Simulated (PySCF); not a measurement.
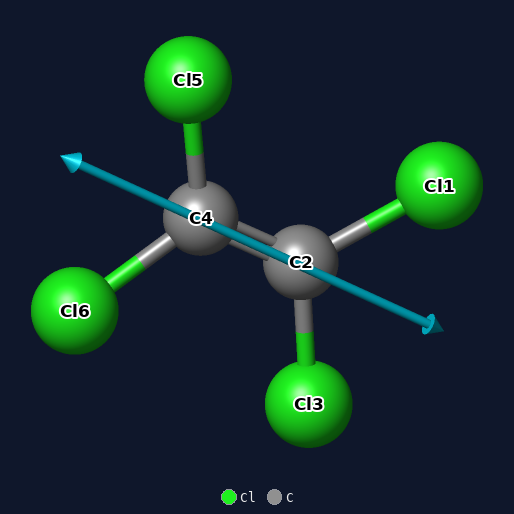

The double arrow shows the direction of the transition dipole to excited singlet state 2 (its length means nothing). Geometry: a frame of a GFN2-xTB molecular-dynamics simulation, not a minimum. Properties computed with TDDFT PBE0/def2-SVPD, vertical, gas phase, core orbitals frozen in the response (PySCF 2.14.0).

Question: How is the transition polarised?

Answer: Nearly parallel to the C2–C4 bond.

Question: Give its energy, strength and character.

Answer: 5.70 eV (218 nm), oscillator strength 0.15, mainly HOMO → LUMO (weight 0.55); transition dipole 2.62 D.

Time and hardware: the TDDFT PBE0/def2-SVPD run behind this (6 atoms in its input) needed 25 s of wall time on one thread (processor not recorded).
